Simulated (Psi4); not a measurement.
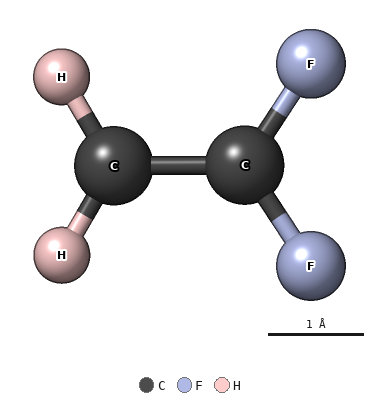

Figure 1. The structure as given in the input (ball-and-stick view, seen on its broad side). Bond lengths as drawn: C–C 1.39 Å, C–F 1.28 Å and C–H 1.09 Å.

**C2H2F2 (charge +1): single-point calculation (part 1 of 2)**

System: C2H2F2, charge +1, multiplicity 2, SMILES [CH2+][C](F)F.
Method: MP2/CBS, UHF (Psi4 1.11).

Some settings of this run were made unusual or wrong on purpose. The geometry comes from this level: GFN2-xTB.

## Input file (job.py)
```python
import psi4

psi4.set_memory(1600000000)
psi4.set_num_threads(1)
psi4.set_output_file('output.dat', False)

molecule = psi4.geometry("""
1 2
C     -0.58815836     1.18652124    -0.47520943
C      0.50967803    -1.02612129     0.41005167
F     -0.75912188    -2.88111424     1.28590194
F      2.88969360    -1.41308050     0.43174573
H      0.58214903     2.71572541    -1.20447364
H     -2.63420263     1.41806938    -0.44801627
units au
""")

psi4.set_options({
    'reference': 'uhf',
    'scf_type': 'disk_df',
    'num_frozen_docc': 18,
})

e_tot = psi4.energy("mp2/cc-pv[dt]z")
print('E =', round(e_tot, 9))
```

Hardware: 1 thread of INTEL XEON PLATINUM @ 2.30GHz (Emerald Rapids), 24 GiB of memory available, shared host.

Run as:
```bash
python job.py
```

## Output
```
Psi4 1.11 release

  //>>>>>>>>>>>>>>>>>>>>>>>>>>>>>>>>>>>//
  //          CBS Computations         //
  //<<<<<<<<<<<<<<<<<<<<<<<<<<<<<<<<<<<//

    -----------------------------------------------------------------------
                               Psi4 1.11 release

    h
    h
    h

    -----------------------------------------------------------------------

    Memory:     1.5 GiB
    Threads:    1
                ecpint, einsums, f̶o̶r̶t̶e̶, gauxc, gcp, g̶d̶m̶a̶, geometric, g̶p̶u̶_̶d̶f̶c̶c̶,
                i̶n̶t̶e̶g̶r̶a̶t̶o̶r̶x̶x̶, i̶p̶i̶, libefp, m̶d̶i̶, m̶p̶2̶d̶, m̶r̶c̶c̶, ooo,
                o̶p̶e̶n̶f̶e̶r̶m̶i̶o̶n̶p̶s̶i̶4̶, pcmsolver, p̶s̶i̶4̶f̶o̶c̶k̶c̶i̶, p̶s̶i̶x̶a̶s̶,
                p̶y̶e̶i̶n̶s̶u̶m̶s̶, r̶e̶s̶p̶, s̶i̶m̶i̶n̶t̶, s̶n̶s̶m̶p̶2̶,
                v̶2̶r̶d̶m̶_̶c̶a̶s̶s̶c̶f̶

   => Loading Basis Set <=

    Name: CC-PVTZ
    Role: ORBITAL
    Keyword: BASIS

         ---------------------------------------------------------
                                   SCF
                              UHF Reference
                        1 Threads,   1525 MiB Core
         ---------------------------------------------------------

  ==> Geometry <==

    Molecular point group: c1
    Full point group: C1

    Geometry (in Bohr), charge = 1, multiplicity = 2:

       Center              X                  Y                   Z               Mass
    ------------   -----------------  -----------------  -----------------  -----------------
         C           -1.173475463438     2.365852668909    -0.946762168509    12.000000000000
         C           -0.075639073438     0.153210138909    -0.061501068509    12.000000000000
         F           -1.344438983438    -1.701782811091     0.814349201491    18.998403162730
         F            2.304376496562    -0.233749071091    -0.039807008509    18.998403162730
         H           -0.003168073438     3.895056838909    -1.676026378509     1.007825032230
         H           -3.219519733438     2.597400808909    -0.919569008509     1.007825032230

  Running in c1 symmetry.

  Rotational constants: A =      0.37572  B =      0.34449  C =      0.17971 [cm^-1]
  Rotational constants: A =  11263.91806  B =  10327.45680  C =   5387.68979 [MHz]
  Nuclear repulsion =  118.497687052403251

  Charge       = 1
  Multiplicity = 2
  Electrons    = 31
  Nalpha       = 16
  Nbeta        = 15

  ==> Algorithm <==

  SCF Algorithm Type is DISK_DF.
  DIIS enabled.
  MOM disabled.
  Fractional occupation disabled.
  Guess Type is SAD.
  Energy threshold   = 1.00e-08
  Density threshold  = 1.00e-08
  Integral threshold = 1.00e-12

  ==> Primary Basis <==

  Basis Set: CC-PVTZ
    Blend: CC-PVTZ
    Number of shells: 52
    Number of basis functions: 148
    Number of Cartesian functions: 170
    Spherical Harmonics?: true
    Max angular momentum: 3

   => Loading Basis Set <=

    Name: (CC-PVTZ AUX)
    Role: JKFIT
    Keyword: DF_BASIS_SCF

  ==> Integral Setup <==

  ==> DiskDFJK: Density-Fitted J/K Matrices <==

    J tasked:                  Yes
    K tasked:                  Yes
    wK tasked:                  No
    Integrals threads:           1
    Memory [MiB]:             1144
    Algorithm:                Core
    Integral Cache:           NONE
    Schwarz Cutoff:          1E-12
    Fitting Condition:       1E-10

   => Auxiliary Basis Set <=

  Basis Set: (CC-PVTZ AUX)
    Blend: CC-PVTZ-JKFIT
    Number of shells: 120
    Number of basis functions: 376
    Number of Cartesian functions: 454
    Spherical Harmonics?: true
    Max angular momentum: 4

  Minimum eigenvalue in the overlap matrix is 7.2976340101E-04.
  Reciprocal condition number of the overlap matrix is 1.2306161188E-04.
    Using symmetric orthogonalization.

  ==> Pre-Iterations <==

  SCF Guess: Superposition of Atomic Densities via on-the-fly atomic UHF (no occupation information).

   -------------------------
    Irrep   Nso     Nmo
   -------------------------
     A        148     148
   -------------------------
    Total     148     148
   -------------------------

  ==> Iterations <==

                           Total Energy        Delta E     RMS |[F,P]|

   @DF-UHF iter SAD:  -275.21833343563651   -2.75218e+02   0.00000e+00
   @DF-UHF iter   1:  -275.42063105979923   -2.02298e-01   3.11098e-03 DIIS/ADIIS
   @DF-UHF iter   2:  -275.50234999638531   -8.17189e-02   1.58148e-03 DIIS/ADIIS
   @DF-UHF iter   3:  -275.52112082760073   -1.87708e-02   3.84820e-04 DIIS/ADIIS
   @DF-UHF iter   4:  -275.52285474003190   -1.73391e-03   1.24325e-04 DIIS/ADIIS
   @DF-UHF iter   5:  -275.52312743375813   -2.72694e-04   4.08451e-05 DIIS
   @DF-UHF iter   6:  -275.52318460167481   -5.71679e-05   1.60399e-05 DIIS
   @DF-UHF iter   7:  -275.52319395511165   -9.35344e-06   7.02641e-06 DIIS
   @DF-UHF iter   8:  -275.52319579959885   -1.84449e-06   2.43867e-06 DIIS
   @DF-UHF iter   9:  -275.52319599975493   -2.00156e-07   7.60792e-07 DIIS
   @DF-UHF iter  10:  -275.52319601699719   -1.72423e-08   2.28056e-07 DIIS
   @DF-UHF iter  11:  -275.52319601831255   -1.31536e-09   1.09840e-07 DIIS
   @DF-UHF iter  12:  -275.52319601859875   -2.86207e-10   5.10054e-08 DIIS
   @DF-UHF iter  13:  -275.52319601865520   -5.64455e-11   1.41224e-08 DIIS
   @DF-UHF iter  14:  -275.52319601866122   -6.02540e-12   5.59418e-09 DIIS
  Energy and wave function converged.

  ==> Post-Iterations <==

   @Spin Contamination Metric:   6.409702419E-03
   @S^2 Expected:                7.500000000E-01
   @S^2 Observed:                7.564097024E-01
   @S   Expected:                5.000000000E-01
   @S   Observed:                5.000000000E-01

    Orbital Energies [Eh]
    ---------------------

    Alpha Occupied:

       1A    -26.651724     2A    -26.651599     3A    -11.792752
       4A    -11.592389     5A     -2.024674     6A     -1.951669
       7A     -1.400659     8A     -1.195006     9A     -1.112923
      10A     -1.075551    11A     -1.059589    12A     -0.981554
      13A     -0.961741    14A     -0.932426    15A     -0.892065
      16A     -0.737713

    Alpha Virtual:

      17A     -0.154830    18A     -0.048228    19A     -0.010778
      20A      0.043518    21A      0.074609    22A      0.078137
      23A      0.150984    24A      0.202716    25A      0.238420
      26A      0.243940    27A      0.281803    28A      0.366182
      29A      0.366919    30A      0.404345    31A      0.405811
      32A      0.430759    33A      0.451235    34A      0.580115
      35A      0.581596    36A      0.700207    37A      0.703252
      38A      0.720496    39A      0.752279    40A      0.816681
      41A      0.822745    42A      0.826470    43A      0.842532
      44A      0.930145    45A      0.998241    46A      1.025039
      47A      1.071958    48A      1.136078    49A      1.154918
      50A      1.196488    51A      1.233328    52A      1.383608
      53A      1.537000    54A      1.537797    55A      1.638095
      56A      1.750591    57A      1.841964    58A      1.929689
      59A      1.932209    60A      2.004806    61A      2.041554
      62A      2.098833    63A      2.163004    64A      2.264667
      65A      2.277801    66A      2.318346    67A      2.361790
      68A      2.434171    69A      2.453769    70A      2.507609
      71A      2.550420    72A      2.620522    73A      2.632521
      74A      2.712580    75A      2.744465    76A      2.772805
      77A      2.788743    78A      2.794625    79A      2.916265
      80A      3.013257    81A      3.021858    82A      3.031001
      83A      3.132007    84A      3.137740    85A      3.223740
      86A      3.310650    87A      3.325115    88A      3.328427
      89A      3.366519    90A      3.416982    91A      3.423686
      92A      3.462006    93A      3.512024    94A      3.659876
      95A      3.709950    96A      3.755364    97A      3.814545
      98A      3.900626    99A      3.970905   100A      4.004703
     101A      4.080566   102A      4.085896   103A      4.136562
     104A      4.310824   105A      4.316637   106A      4.588540
     107A      4.774404   108A      4.888643   109A      4.900630
     110A      4.954839   111A      5.002563   112A      5.062643
     113A      5.086367   114A      5.189826   115A      5.201097
     116A      5.369947   117A      5.770466   118A      5.928501
     119A      6.118134   120A      6.386664   121A      7.061414
     122A      7.071645   123A      7.075303   124A      7.078128
     125A      7.089605   126A      7.221280   127A      7.257315
     128A      7.327536   129A      7.411907   130A      7.495229
     131A      7.566509   132A      7.647206   133A      7.712734
     134A      8.359999   135A      8.587291   136A      8.670302
     137A      8.689567   138A      8.690734   139A      8.959987
     140A      9.122114   141A      9.126396   142A      9.271601
     143A      9.373685   144A      9.376902   145A     10.286456
     146A     12.062753   147A     12.339355   148A     13.348371

    Beta Occupied:

       1A    -26.648435     2A    -26.648313     3A    -11.788800
       4A    -11.577386     5A     -2.016356     6A     -1.943681
       7A     -1.333177     8A     -1.182016     9A     -1.109240
      10A     -1.045408    11A     -1.035850    12A     -0.958904
      13A     -0.947258    14A     -0.921295    15A     -0.882399

    Beta Virtual:

      16A     -0.276646    17A     -0.051481    18A     -0.040634
      19A     -0.006494    20A      0.053336    21A      0.078095
      22A      0.085703    23A      0.189293    24A      0.233272
      25A      0.255840    26A      0.284656    27A      0.293654
      28A      0.368903    29A      0.381923    30A      0.412814
      31A      0.441925    32A      0.444452    33A      0.458282
      34A      0.589279    35A      0.616276    36A      0.705037
      37A      0.714076    38A      0.736479    39A      0.759392
      40A      0.816113    41A      0.824194    42A      0.838087
      43A      0.844033    44A      0.940195    45A      1.003348
      46A      1.042626    47A      1.076340    48A      1.143123
      49A      1.174199    50A      1.205950    51A      1.237328
      52A      1.390456    53A      1.539578    54A      1.548354
      55A      1.642102    56A      1.751820    57A      1.858229
      58A      1.933303    59A      1.974340    60A      2.023524
      61A      2.044881    62A      2.103830    63A      2.209243
      64A      2.267630    65A      2.295256    66A      2.330138
      67A      2.378781    68A      2.441064    69A      2.472304
      70A      2.518640    71A      2.577253    72A      2.624000
      73A      2.640778    74A      2.716652    75A      2.775153
      76A      2.785476    77A      2.808296    78A      2.812608
      79A      2.940168    80A      3.017442    81A      3.033351
      82A      3.049290    83A      3.138010    84A      3.156382
      85A      3.241312    86A      3.313996    87A      3.330248
      88A      3.336841    89A      3.372925    90A      3.427017
      91A      3.434639    92A      3.464598    93A      3.517682
      94A      3.667223    95A      3.710631    96A      3.760271
      97A      3.818675    98A      3.900813    99A      3.970221
     100A      4.009050   101A      4.084638   102A      4.090188
     103A      4.137214   104A      4.318721   105A      4.333544
     106A      4.589981   107A      4.785093   108A      4.891639
     109A      4.913363   110A      4.958054   111A      5.005031
     112A      5.073891   113A      5.096894   114A      5.191868
     115A      5.202488   116A      5.373004   117A      5.772340
     118A      5.930038   119A      6.119946   120A      6.388078
     121A      7.064523   122A      7.074703   123A      7.078798
     124A      7.081376   125A      7.092225   126A      7.222868
     127A      7.259345   128A      7.330186   129A      7.413381
     130A      7.498730   131A      7.567274   132A      7.650606
     133A      7.714546   134A      8.360621   135A      8.594584
     136A      8.677572   137A      8.696679   138A      8.697106
     139A      8.962079   140A      9.128208   141A      9.132437
     142A      9.272116   143A      9.375626   144A      9.377567
     145A     10.291017   146A     12.067453   147A     12.342891
     148A     13.358233

    Final Occupation by Irrep:
              A
    DOCC [    15 ]
    SOCC [     1 ]
    NA   [    16 ]
    NB   [    15 ]

  @DF-UHF Final Energy:  -275.52319601866122

   => Energetics <=

    Nuclear Repulsion Energy =            118.4976870524032506
    One-Electron Energy =                -606.9892156493739321
    Two-Electron Energy =                 212.9683325783094858
    Total Energy =                       -275.5231960186612241

  UHF NO Occupations:
  HONO-2 :   14  A 1.9995129
  HONO-1 :   15  A 1.9981236
  HONO-0 :   16  A 1.0000000
  LUNO+0 :   17  A 0.0018764
  LUNO+1 :   18  A 0.0004871
  LUNO+2 :   19  A 0.0003726
  LUNO+3 :   20  A 0.0002960

Computation Completed

Properties will be evaluated at   0.000000,   0.000000,   0.000000 [a0]

Properties computed using the SCF density matrix

 Multipole Moments:

 ------------------------------------------------------------------------------------
     Multipole            Electronic (a.u.)      Nuclear  (a.u.)        Total (a.u.)
 ------------------------------------------------------------------------------------

 L = 1.  Multiply by 2.5417464519 to convert [e a0] to [Debye]
 Dipole X            :          1.3326972           -2.0779374           -0.7452402
 Dipole Y            :         -2.6833369            4.1870476            1.5037106
 Dipole Z            :          1.0727522           -1.6742951           -0.6015429
 Magnitude           :                                                    1.7828019

 ------------------------------------------------------------------------------------

	total time  =          1 seconds =       0.02 minutes

  //>>>>>>>>>>>>>>>>>>>>>>>>>>>>>>>>>>>//
  //               DFMP2               //
  //<<<<<<<<<<<<<<<<<<<<<<<<<<<<<<<<<<<//

   => Loading Basis Set <=

    Name: (CC-PVTZ AUX)
    Role: RIFIT
    Keyword: DF_BASIS_MP2

	 --------------------------------------------------------
	                          DF-MP2
	      2nd-Order Density-Fitted Moller-Plesset Theory
	              UMP2 Wavefunction,   1 Threads

	 --------------------------------------------------------
```

Time and hardware: the Psi4 run behind this (6 atoms in its input) needed 4.2 s on one thread of Intel Xeon Platinum 8581C (Emerald Rapids). The machine was shared with other jobs, which can slow a run.
